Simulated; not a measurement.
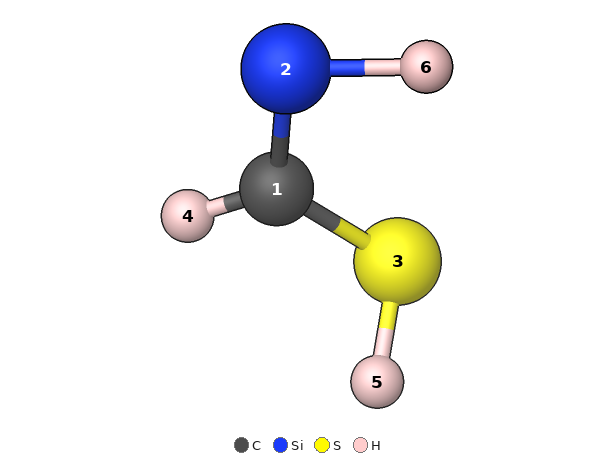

State: charge −1, singlet. The geometry was computed by an optimisation with PBE-D4/def2-SVPD. No frequency run is at hand to confirm it as a minimum.

Estimate the angles Si2–C1–S3, Si2–C1–H4, S3–C1–H4, C1–Si2–H6, C1–S3–H5.

```tsv
angle	degrees
Si2–C1–S3	128.2
Si2–C1–H4	119.8
S3–C1–H4	111.2
C1–Si2–H6	97.9
C1–S3–H5	102.4
```

The calculation behind this (6 atoms in its input) took 58 s on 2 threads of Arm Neoverse V2. The host was shared with other jobs. The program was a development build.
